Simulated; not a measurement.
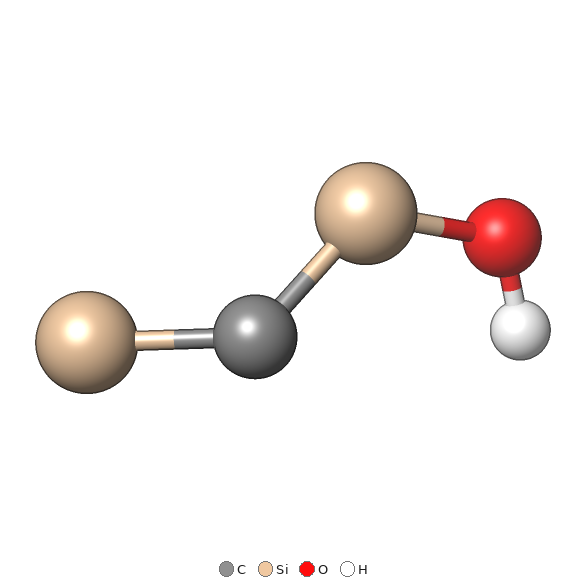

State: neutral, doublet. The geometry was computed by an optimisation with PBE0-D4/def2-TZVP. No frequency run is at hand to confirm it as a minimum. Method: UKS PBE0-D4/def2-TZVPP.

### Estimate the ⟨S²⟩ of the determinant.

0.759.

### Estimate the HOMO energy (Kohn–Sham orbital).

−6.49 eV.

The PBE0-D4/def2-TZVPP run behind this (5 atoms in its input) took 2.2 s on 2 threads of Intel Xeon 6975P-C. The host was shared, and the program was a development build.
